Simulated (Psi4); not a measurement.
# One shape, several levels: doublet C7H8S+

Aim: a comparison of 5 runs (UHF/def2-SVP, UBLYP/def2-SVP, UPBE/def2-SVP, USVWN5/def2-SVP, UMP2/def2-SVP) of doublet C7H8S+. 

The results are computed with Psi4 1.11.

## Step 1: The system as given

C7H8S+: 16 atoms, total charge +1, spin state doublet. As SMILES of the parent species, `CSc1ccccc1`. Geometry: relaxed at PBE0-D4/def2-TZVP. This is one conformer, not always the lowest. That shape belongs to the parent species and isn't relaxed for this state.

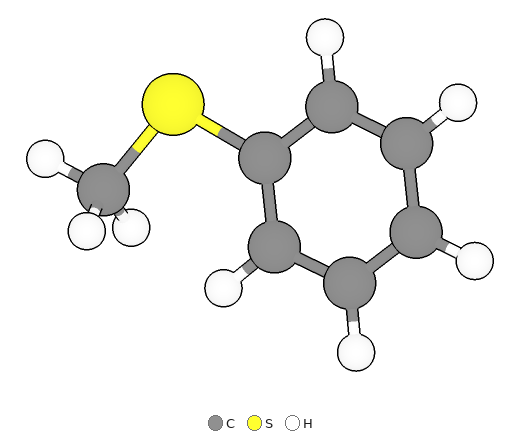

The structure, seen from a chosen angle (carbon grey, sulfur yellow, hydrogen white).

## Step 2: The energy at UHF/def2-SVP (density fitting) (run 1)

File c7h8s.in:

```
memory 2200 MB

molecule m {
  1 2
  C
  S 1 r2
  C 2 r3 1 a3
  C 3 r4 2 a4 1 d4
  C 4 r5 3 a5 2 d5
  C 5 r6 4 a6 3 d6
  C 6 r7 5 a7 4 d7
  C 7 r8 6 a8 5 d8
  H 1 r9 2 a9 3 d9
  H 1 r10 9 a10 2 d10
  H 1 r11 9 a11 10 d11
  H 4 r12 5 a12 6 d12
  H 5 r13 6 a13 7 d13
  H 6 r14 5 a14 13 d14
  H 7 r15 8 a15 3 d15
  H 8 r16 7 a16 15 d16

  r2 = 1.790204
  r3 = 1.753261
  a3 = 103.36407
  r4 = 1.391512
  a4 = 124.45747
  d4 = -0.01566
  r5 = 1.388073
  a5 = 120.04927
  d5 = -179.99859
  r6 = 1.384373
  a6 = 120.77938
  d6 = 0.00399
  r7 = 1.389263
  a7 = 119.18867
  d7 = -0.00636
  r8 = 1.381856
  a8 = 120.50151
  d8 = 0.00694
  r9 = 1.090215
  a9 = 105.63235
  d9 = 179.99791
  r10 = 1.090995
  a10 = 108.75051
  d10 = -119.97868
  r11 = 1.090997
  a11 = 108.7475
  d11 = -120.04443
  r12 = 1.081971
  a12 = 119.21973
  d12 = -179.99258
  r13 = 1.084325
  a13 = 120.07226
  d13 = 179.9936
  r14 = 1.083337
  a14 = 120.42011
  d14 = -0.00663
  r15 = 1.084167
  a15 = 119.37754
  d15 = 179.99493
  r16 = 1.084722
  a16 = 120.08578
  d16 = -0.00572
  units angstrom
  symmetry c1
}

set {
  basis         def2-SVP
  reference     uhf
  puream        true
  e_convergence 1e-09
  d_convergence 1e-08
  scf_type      df
  maxiter       100
}

energy_value, wavefunction = energy('scf', return_wfn=True)
oeprop(wavefunction, 'LOWDIN_CHARGES', 'MULLIKEN_CHARGES', 'QUADRUPOLE', title='SCF')
```

Run with:

```bash
$ psi4 -i c7h8s.in -o c7h8s.out -n 1
```

c7h8s.out:

```text
[...]
  Running in c1 symmetry.
[...]
  Nuclear repulsion =  405.263195335537489
[...]
  Multiplicity = 2
[...]
  Nalpha       = 33
  Nbeta        = 32
[...]
    Number of basis functions: 156
[...]
   @DF-UHF iter   1:  -666.48553467784791    8.61141e-02   3.14106e-03 DIIS/ADIIS
[...]
   @DF-UHF iter  23:  -666.68329852205477   -2.88765e-11   9.79638e-09 DIIS
[...]
   @S^2 Observed:                1.160888330E+00
[...]
    Orbital Energies [Eh]
    ---------------------
    Alpha Occupied:
       1A    -92.211541     2A    -11.480464     3A    -11.458867
       4A    -11.435866     5A    -11.431423     6A    -11.413542
       7A    -11.401638     8A    -11.396581     9A     -9.245352
      10A     -6.942056    11A     -6.930064    12A     -6.927661
      13A     -1.364745    14A     -1.294793    15A     -1.197720
      16A     -1.190534    17A     -1.093859    18A     -1.005851
      19A     -0.977607    20A     -0.890071    21A     -0.827393
      22A     -0.813064    23A     -0.811875    24A     -0.792921
      25A     -0.768854    26A     -0.743373    27A     -0.721615
      28A     -0.706096    29A     -0.676372    30A     -0.668568
      31A     -0.647380    32A     -0.539958    33A     -0.536930
[...]
  @DF-UHF Final Energy:  -666.68329852205477
   => Energetics <=
    Nuclear Repulsion Energy =            405.2631953355374890
    One-Electron Energy =               -1703.6936122658792101
    Two-Electron Energy =                 631.7471184082870650
    Total Energy =                       -666.6832985220547698
  UHF NO Occupations:
  HONO-2 :   31  A 1.9214161
  HONO-1 :   32  A 1.8927925
  HONO-0 :   33  A 1.0000000
  LUNO+0 :   34  A 0.1072075
  LUNO+1 :   35  A 0.0785839
[...]
 Multipole Moments:
 ------------------------------------------------------------------------------------
     Multipole            Electronic (a.u.)      Nuclear  (a.u.)        Total (a.u.)
 ------------------------------------------------------------------------------------
 L = 1.  Multiply by 2.5417464519 to convert [e a0] to [Debye]
 Dipole X            :          0.0001142           -0.0001526           -0.0000384
 Dipole Y            :          2.7021262           -2.0338071            0.6683191
 Dipole Z            :          2.8401557           -3.7081793           -0.8680236
 Magnitude           :                                                    1.0954978
 L = 2.  Multiply by 1.3450342976 to convert [e a0^2] to [Debye ang]
 Quadrupole XX       :        -46.7633403            5.7196775          -41.0436628
 Quadrupole XY       :         -0.0211118            0.0218245            0.0007127
[...]
  Mulliken Charges: (a.u.)
   Center  Symbol    Alpha    Beta     Spin     Total
       1     C     3.04738  3.12436 -0.07699 -0.17174
       2     S     8.19970  7.39958  0.80012  0.40072
       3     C     2.85820  3.30890 -0.45070 -0.16710
       4     C     3.32864  2.68750  0.64114 -0.01613
       5     C     2.67985  3.32584 -0.64600 -0.00569
       6     C     3.36150  2.61337  0.74813  0.02514
       7     C     2.67408  3.35064 -0.67656 -0.02472
       8     C     3.30687  2.64661  0.66026  0.04652
       9     H     0.42493  0.42313  0.00180  0.15194
      10     H     0.43773  0.41394  0.02379  0.14833
      11     H     0.43773  0.41395  0.02379  0.14832
[...]
```

Wall time 9.9 s (1 thread of AMD EPYC 7B13 (Zen 3), shared host); peak memory 0.37 GiB.

## Step 3: The energy at UBLYP/def2-SVP (density fitting) (run 2)

File job.py:

```python
import psi4

psi4.set_memory('2200 MB')
psi4.set_num_threads(1)
psi4.set_output_file('run.log', False)

mol = psi4.geometry("""
1 2
C     -5.26861313    -1.47413756    -0.76428083
S     -3.79094178     1.55925082    -1.00862242
C     -0.62058606     0.92738310    -0.28283531
C      0.32244397    -1.45274586     0.31745509
C      2.86970030    -1.75657602     0.86490875
C      4.50115755     0.28805095     0.82307021
C      3.56039520     2.66462722     0.22374357
C      1.02778424     2.98803495    -0.32427700
H     -7.25654832    -1.16036743    -1.20487048
H     -4.49080185    -2.81134556    -2.12715131
H     -5.12573093    -2.23845618     1.14515513
H     -0.90997872    -3.08352281     0.36441479
H      3.57502168    -3.62362543     1.32898769
H      6.48722192     0.03839923     1.25235930
H      4.81264111     4.28563429     0.18235857
H      0.30683483     4.84941518    -0.79041575
units au
symmetry c1
""")

options = {'reference': 'uks', 'puream': True, 'e_convergence': 1e-09, 'd_convergence': 1e-08, 'scf_type': 'df', 'dft_radial_points': 99, 'dft_spherical_points': 590, 'maxiter': 100}
psi4.set_options(options)

e_tot, wfn = psi4.energy("blyp/def2-SVP", return_wfn=True)
psi4.oeprop(wfn, "DIPOLE", "MULLIKEN_CHARGES", "WIBERG_LOWDIN_INDICES", title="BLYP")
print(f'blyp/def2-SVP energy: {e_tot:.10f} Eh')
```

Run with:

```bash
$ python job.py
```

run.log, shortened:

```text
[...]
  Running in c1 symmetry.
[...]
  Nuclear repulsion =  405.263239878927209
[...]
  Multiplicity = 2
[...]
  Nalpha       = 33
  Nbeta        = 32
[...]
    Number of basis functions: 156
[...]
   @DF-UKS iter   1:  -668.04367050061865    9.16193e-01   7.94685e-03 DIIS/ADIIS
[...]
   @DF-UKS iter  19:  -669.00946700341478    9.09495e-13   7.01694e-09 DIIS
[...]
   @S^2 Observed:                7.536357363E-01
[...]
  @DF-UKS Final Energy:  -669.00946700341478
   => Energetics <=
    Nuclear Repulsion Energy =            405.2632398789272088
    One-Electron Energy =               -1705.2694445085908228
    Two-Electron Energy =                 697.2144058995594378
    DFT Exchange-Correlation Energy =     -66.2176682733105224
    Empirical Dispersion Energy =           0.0000000000000000
    VV10 Nonlocal Energy =                  0.0000000000000000
    Total Energy =                       -669.0094670034147839
  UHF NO Occupations:
  HONO-2 :   31  A 1.9996038
  HONO-1 :   32  A 1.9990816
[...]
 Multipole Moments:
 ------------------------------------------------------------------------------------
     Multipole            Electronic (a.u.)      Nuclear  (a.u.)        Total (a.u.)
 ------------------------------------------------------------------------------------
 L = 1.  Multiply by 2.5417464519 to convert [e a0] to [Debye]
 Dipole X            :         -0.4894979            0.1695129           -0.3199851
 Dipole Y            :          3.6607834           -4.1568515           -0.4960681
 Dipole Z            :         -0.7360099            0.7608007            0.0247908
 Magnitude           :                                                    0.5908372
[...]
  Mulliken Charges: (a.u.)
   Center  Symbol    Alpha    Beta     Spin     Total
       1     C     3.02341  3.04304 -0.01963 -0.06645
       2     S     8.11997  7.59506  0.52490  0.28497
       3     C     3.05545  2.97155  0.08390 -0.02700
       4     C     3.01390  2.93357  0.08033  0.05254
       5     C     2.95592  2.96463 -0.00871  0.07945
       6     C     3.06320  2.82144  0.24176  0.11536
       7     C     2.93944  2.99058 -0.05114  0.06998
       8     C     3.02007  2.89585  0.12421  0.08408
       9     H     0.44692  0.44708 -0.00016  0.10599
      10     H     0.45649  0.43472  0.02177  0.10878
      11     H     0.45649  0.43472  0.02177  0.10878
[...]
```

Standard output:

```text
blyp/def2-SVP energy: -669.0094670034 Eh
```

It took 1.8 min on 1 thread of AMD EPYC 7B13 (Zen 3), shared host; peak memory 1.8 GiB.

Runs 3 to 4 aren't shown in full; the table further down has their settings and results.

## Step 4: A single-point energy at UMP2/def2-SVP (fitted SCF) (run 5)

File c7h8s.in:

```
memory 2.2 GB

molecule molecule1 {
  1 2
  C     -5.26861313    -1.47413756    -0.76428083
  S     -3.79094178     1.55925082    -1.00862242
  C     -0.62058606     0.92738310    -0.28283531
  C      0.32244397    -1.45274586     0.31745509
  C      2.86970030    -1.75657602     0.86490875
  C      4.50115755     0.28805095     0.82307021
  C      3.56039520     2.66462722     0.22374357
  C      1.02778424     2.98803495    -0.32427700
  H     -7.25654832    -1.16036743    -1.20487048
  H     -4.49080185    -2.81134556    -2.12715131
  H     -5.12573093    -2.23845618     1.14515513
  H     -0.90997872    -3.08352281     0.36441479
  H      3.57502168    -3.62362543     1.32898769
  H      6.48722192     0.03839923     1.25235930
  H      4.81264111     4.28563429     0.18235857
  H      0.30683483     4.84941518    -0.79041575
  units bohr
  symmetry c1
}

set {
  basis           def2-SVP
  reference       uhf
  puream          true
  e_convergence   1e-09
  d_convergence   1e-08
  scf_type        df
  num_frozen_docc 12
  mp2_type        conv
  maxiter         100
}

energy('mp2')
print_variables()
```

Run with:

```bash
$ psi4 -i c7h8s.in -o c7h8s.out -n 1
```

c7h8s.out:

```text
[...]
  Running in c1 symmetry.
[...]
  Nuclear repulsion =  405.263239878927209
[...]
  Multiplicity = 2
[...]
  Nalpha       = 33
  Nbeta        = 32
[...]
    Number of basis functions: 156
[...]
   @DF-UHF iter   1:  -666.48553463379392    8.61167e-02   3.14106e-03 DIIS/ADIIS
[...]
   @DF-UHF iter  23:  -666.68329852539443   -2.96723e-11   9.79641e-09 DIIS
[...]
   @S^2 Observed:                1.160887272E+00
[...]
    Orbital Energies [Eh]
    ---------------------
    Alpha Occupied:
       1A    -92.211541     2A    -11.480464     3A    -11.458867
       4A    -11.435866     5A    -11.431423     6A    -11.413542
       7A    -11.401639     8A    -11.396581     9A     -9.245352
      10A     -6.942056    11A     -6.930064    12A     -6.927661
      13A     -1.364745    14A     -1.294793    15A     -1.197721
      16A     -1.190534    17A     -1.093859    18A     -1.005851
      19A     -0.977607    20A     -0.890071    21A     -0.827393
      22A     -0.813064    23A     -0.811875    24A     -0.792921
      25A     -0.768855    26A     -0.743373    27A     -0.721615
      28A     -0.706096    29A     -0.676372    30A     -0.668568
      31A     -0.647380    32A     -0.539958    33A     -0.536930
[...]
  @DF-UHF Final Energy:  -666.68329852539443
   => Energetics <=
    Nuclear Repulsion Energy =            405.2632398789272088
    One-Electron Energy =               -1703.6937003990947233
    Two-Electron Energy =                 631.7471619947731369
    Total Energy =                       -666.6832985253944344
  UHF NO Occupations:
  HONO-2 :   31  A 1.9214162
  HONO-1 :   32  A 1.8927929
  HONO-0 :   33  A 1.0000000
  LUNO+0 :   34  A 0.1072071
  LUNO+1 :   35  A 0.0785838
[...]
 Multipole Moments:
 ------------------------------------------------------------------------------------
     Multipole            Electronic (a.u.)      Nuclear  (a.u.)        Total (a.u.)
 ------------------------------------------------------------------------------------
 L = 1.  Multiply by 2.5417464519 to convert [e a0] to [Debye]
 Dipole X            :         -1.1366223            0.1695129           -0.9671094
 Dipole Y            :          3.6519077           -4.1568515           -0.5049438
 Dipole Z            :         -0.8600136            0.7608007           -0.0992129
 Magnitude           :                                                    1.0954963
[...]
	SCS-MP2 Total Energy (a.u.)        :  -667.65861917366306
	SOS-MP2 Total Energy (a.u.)        :  -667.57355364758632
	SCSN-MP2 Total Energy (a.u.)       :  -667.13244450307968
[...]
	SOS-PI-MP2 Total Energy (a.u.)     :  -667.72192950128499
[...]
	MP2 Total Energy (a.u.)            :  -667.68037437211785
[...]
```

Run time: 40 s. Hardware: 1 thread of AMD EPYC 7B13 (Zen 3), shared host; peak memory 1.4 GiB.

## Step 5: Overview of the runs

```
run                              level         integration grid      task  energy (Eh)  HOMO energy (eV)  LUMO energy (eV)   ⟨S²⟩  wall time
  1     UHF/def2-SVP (density fitting)                        –    energy  -666.683299            -14.42             -5.81  1.161      9.9 s
  2   UBLYP/def2-SVP (density fitting)  99 radial × 590 angular    energy  -669.009467            -10.78            -10.13  0.754    1.8 min
  3    UPBE/def2-SVP (density fitting)  99 radial × 590 angular  gradient  -668.615953            -11.03            -10.33  0.754    2.1 min
  4  USVWN5/def2-SVP (density fitting)  99 radial × 590 angular    energy  -665.267979            -11.09            -10.57  0.752       77 s
  5         UMP2/def2-SVP (fitted SCF)                        –    energy  -667.680374            -14.42             -5.81  1.161       40 s
```

## Step 6: Results

| quantity | value |
| --- | --- |
| run 5: total energy | -667.68037 Eh |
| run 5: HOMO energy (Hartree–Fock orbitals) (highest over α and β) | -14.42 eV |
| run 5: LUMO energy (Hartree–Fock orbitals) (lowest over α and β) | -5.81 eV |
| run 5: correlation energy (12 core orbitals frozen) | -997.1 mEh |
| run 5: ⟨S²⟩ of the reference determinant | 1.161 |

What this shows: Totals of different functionals can't be ranked against each other. Spin contamination of the reference: run 1 ⟨S²⟩ = 1.16, run 5 ⟨S²⟩ = 1.16. All runs together took 6 min, the longest 2.1 min.
